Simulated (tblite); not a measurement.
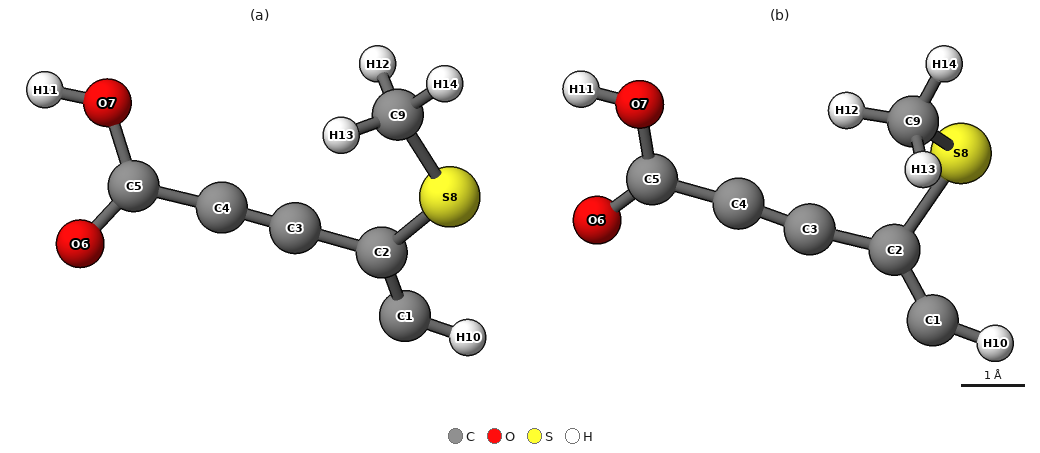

The structure of C6H5O2S (multiplicity 2) before (left) and after (right) a relaxation, at one scale.

Style: ball-and-stick. Shown from a free direction.

All numbers below come from GFN2-xTB geometry optimisation, gas phase in tblite 0.8.0. 

### Summarise the run.

H12 moves most after the best rigid fit: 1.18 Å. By element the largest moves are H 1.18 Å, S 1.07 Å, O 0.81 Å, C 0.64 Å. Some distances before and after: C2–S8 1.774 → 1.901 Å, C5–O7 1.398 → 1.343 Å, C5–O6 1.254 → 1.202 Å, O7–H11 1.021 → 0.970 Å. Bond angles that change, for instance: C2–C1–H10 121.8° → 138.5°, C2–S8–C9 113.1° → 98.5°, C1–C2–C3 118.1° → 131.6°. Among other motions, groups turn about C2–S8 by about 60°. Over 176 geometry steps the energy falls by 19.3 kcal/mol.

Run time: the GFN2-xTB geometry optimisation behind this (14 atoms in its input) took 1 s on one thread of Arm Neoverse V2, with a peak memory of 0.18 GiB. The host was shared, so the time is rough.
